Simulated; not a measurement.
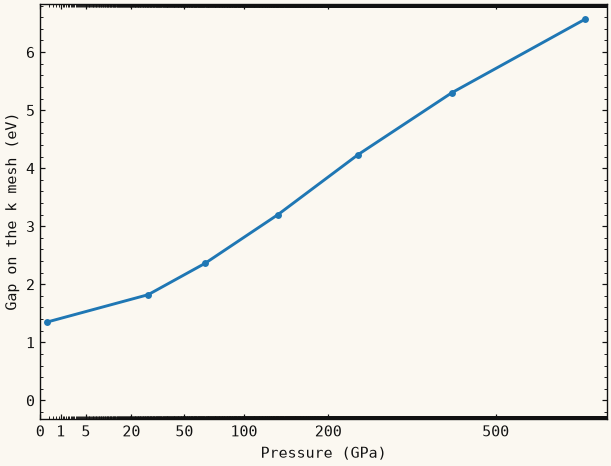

Smallest gap on the k mesh (the pressure axis goes as the square root).

System: rocksalt BN, space group Fm-3m (No. 225), 2 atoms in the primitive cell; at the first point, cubic a = 3.483 Å, relaxed at zero pressure beforehand. The cell is squeezed uniformly and kept in this structure, whether or not it stays the stable one. Method: PBEsol, all-electron LAPW, no spin polarisation, no spin-orbit coupling, 15×15×15 k mesh.

How does the gap change along the series?

The gap grows from 1.35 eV at 0.1 GPa to 6.57 eV at 717 GPa.

```
pressure  gap (eV)  V/V0
 0.1 GPa      1.35  1.00
  28 GPa      1.82  0.94
  65 GPa      2.36  0.88
 136 GPa      3.20  0.80
 243 GPa      4.23  0.72
 408 GPa      5.30  0.64
 717 GPa      6.57  0.55
```

LDA, GGA and most meta-GGA functionals understate gaps. The usual form of BN is layered hexagonal. A mesh with an odd division misses points of the zone boundary, where band edges can lie.

Cost: 7 timed runs behind this (inputs of 2 atoms) took 6.2 to 10 s of wall time each (median 8.4 s), on one thread of Arm Neoverse V2. The hosts were shared, so the times are rough. The program was a development build.
